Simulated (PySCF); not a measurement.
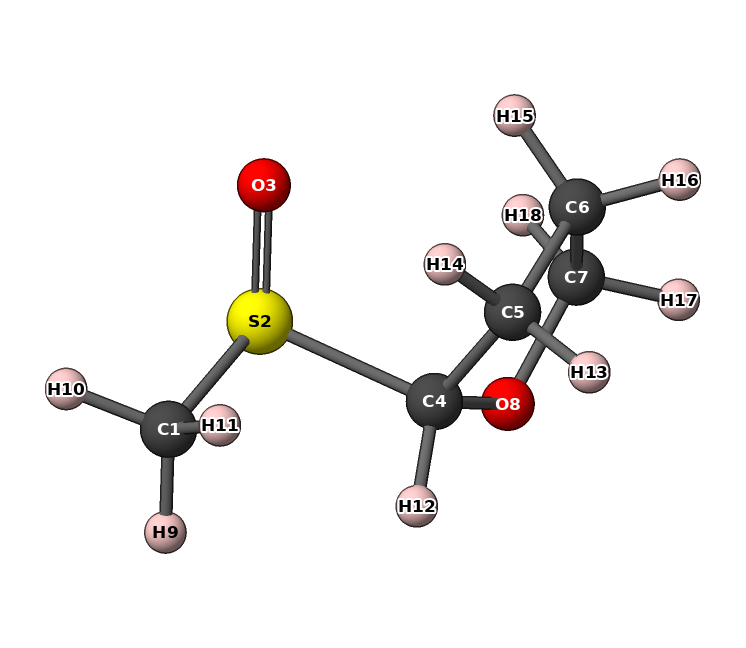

The questions are on isotropic NMR shieldings of the C atoms. Geometry: an end point of a reaction path computed with GFN2-xTB. Level of theory: GIAO PBE0/pcSseg-1 NMR shielding, non-relativistic, gas phase (PySCF 2.14.0).

Give the isotropic NMR shieldings of the C atoms atom by atom.

```json
{"atom": "C1", "σ (ppm)": "144.8"}
{"atom": "C4", "σ (ppm)": "77.7"}
{"atom": "C5", "σ (ppm)": "161.8"}
{"atom": "C6", "σ (ppm)": "160.5"}
{"atom": "C7", "σ (ppm)": "115.3"}
```

The PBE0/pcSseg-1 NMR shielding run behind this (18 atoms in its input) needed 51 s on one thread (processor not recorded).
